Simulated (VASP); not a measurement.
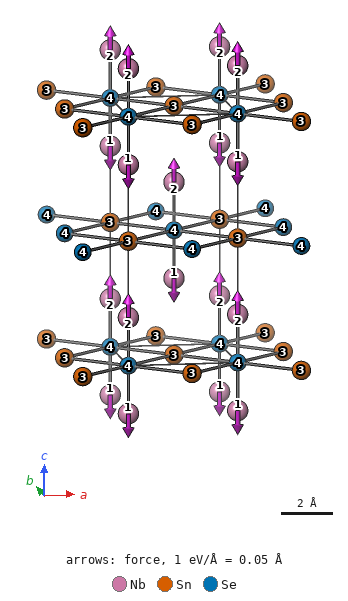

Starting geometry of a crystal of Nb2SnSe (a generated structure, set up in I4/mmm) with the computed forces as purple arrows. Style: ball-and-stick. Shown: the conventional cell (2 times the calculation's cell), from a free direction. Lengths and directions refer to the drawn axes.

The run lets cell and atoms move.

The calculation used Kohn-Sham DFT of a periodic cell, PBE, VASP PAW PBE potentials, recommended in VASP 6.6.1.

The input:
```
PREC = Normal
ENCUT = 520
EDIFF = 1E-4
ISMEAR = 0
SIGMA = 0.15
LREAL = F
LASPH = T
NELM = 60
ALGO = Fast
ISIF = 3
LWAVE = F
LCHARG = F
GGA = PE
IBRION = 2
NSW = 24
EDIFFG = -0.08
```

Run as
```bash
cat potpaw_PBE.64/Nb_sv/POTCAR potpaw_PBE.64/Sn_d/POTCAR potpaw_PBE.64/Se/POTCAR > POTCAR
mpirun -np 1 vasp_std > vasp.out
```

Q: Is this structure relaxed? If not, where do the atoms go?

A: It isn't relaxed: the largest force vector, on Nb atoms, is 19.86 eV/Å. The atoms end up moving mostly along the starting forces (cosine between the two patterns 1.00). After 12 geometry steps the energy has fallen by 1890 meV per atom. The largest force component goes from 20 to 0.03 eV/Å. The pressure goes from 32.22 to 0.17 GPa. The largest moves relative to the cell, 0.37 Å, are those of Nb1 and Nb2. Nb1 goes along −c. Se and Sn stay in place. Cell: a = b 4.380 → 4.018 Å (−8.2 %), c 9.988 → 11.074 Å (+10.9 %). Volume −6.7 %. Among the contacts that change: Nb1–Se4 1.929 → 2.504 Å, Nb1–Nb2 3.299 → 2.890 Å, Sn3–Se4 3.097 → 2.841 Å. The space group stays I4/mmm (No. 139).

Limits of the set-up: without a dispersion correction the spacing of layers or molecules that only dispersion holds together is unreliable.

Cost: the PBE cell relaxation behind this (4 atoms in its input) took 16 min of wall time on one MPI rank of Intel Xeon Platinum 8488C (Sapphire Rapids). The host was shared, so the time is rough.
